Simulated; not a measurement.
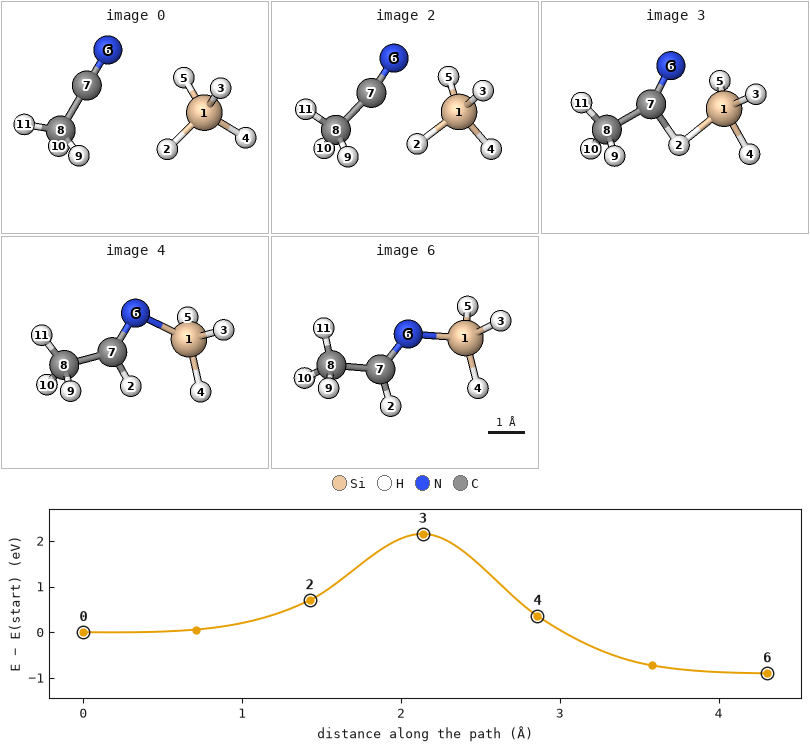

A nudged-elastic-band calculation for C$_{2}$H$_{7}$NSi, made up of SiH$_{4}$ and C2H3N. Images are numbered from 0 (start) to 6 (end). A ball-and-stick model, seen at a tilt.

These are results of RKS PBE0-D4/def2-SVP, not measurements.

The input:
```yaml
crystal:
  periodic: [false, false, false]
  atoms:
    - {symbol: Si, position_ang: [-0.913640, 0.682949, -1.899235]}
    - {symbol: H, position_ang: [-0.986755, -0.504415, -1.005923]}
    - {symbol: H, position_ang: [0.450280, 0.794277, -2.467822]}
    - {symbol: H, position_ang: [-1.895330, 0.493962, -3.000126]}
    - {symbol: H, position_ang: [-1.264207, 1.901548, -1.131677]}
    - {symbol: N, position_ang: [1.447426, 1.217515, 0.674654]}
    - {symbol: C, position_ang: [1.081008, 0.249338, 1.173804]}
    - {symbol: C, position_ang: [0.611987, -0.972276, 1.794991]}
    - {symbol: H, position_ang: [0.828596, -1.825097, 1.150057]}
    - {symbol: H, position_ang: [-0.465795, -0.918073, 1.955136]}
    - {symbol: H, position_ang: [1.106530, -1.119727, 2.756139]}
basis:
  gaussian: {orbitals: def2-SVP}
hamiltonian: {xc: pbe0, dispersion: d4}
neb:
  images: 5
  climbing: true
  max_iterations: 40
  initial_path: idpp
  final_atoms:
    - {symbol: Si, position_ang: [-0.302129, 1.281931, -1.587092]}
    - {symbol: H, position_ang: [-0.817718, -1.133083, -0.135741]}
    - {symbol: H, position_ang: [0.835737, 1.481484, -2.519602]}
    - {symbol: H, position_ang: [-1.321175, 0.400046, -2.236008]}
    - {symbol: H, position_ang: [-0.917862, 2.598527, -1.284562]}
    - {symbol: N, position_ang: [0.309077, 0.606859, -0.108520]}
    - {symbol: C, position_ang: [-0.061609, -0.501220, 0.366228]}
    - {symbol: C, position_ang: [0.475162, -1.064820, 1.636395]}
    - {symbol: H, position_ang: [0.932638, -2.041617, 1.448034]}
    - {symbol: H, position_ang: [-0.342053, -1.236168, 2.344646]}
    - {symbol: H, position_ang: [1.210032, -0.391938, 2.076221]}
```

Run as
```bash
dft run in.yaml --threads 4 --pin off --events-out ev --progress --plain --max-ram 9574MiB
```

Read off the barrier and say what moves.

Breaking: Si1–H2 (1.49 → 1.66 at the top → 2.86 Å). Forming: H2–C7 (3.10 → 1.46 at the top → 1.11 Å), Si1–N6 (3.53 → 2.07 at the top → 1.74 Å). Forward barrier 2.15 eV, backward barrier 3.06 eV, with image 3 at the top; the reaction energy is −0.90 eV. The band converged in 11 iterations. The largest component of the band force went from 3.5 to 0.034 eV/Å. The climbing image converged on the top of the path. The largest force component is 0.87 eV/Å at the start and 0.25 eV/Å at the end; unless such forces sit on atoms held in place, that end is no minimum, and the barrier measured from it can be far off.

Limits of the set-up: the start holds two separate molecules, 3.0 Å apart at their closest, whose relative position is a soft coordinate.

Run time: the run behind this (11 atoms in its input) needed 82 s of wall time on 4 threads of Arm Neoverse V2. The host was shared, and the program was a development build.
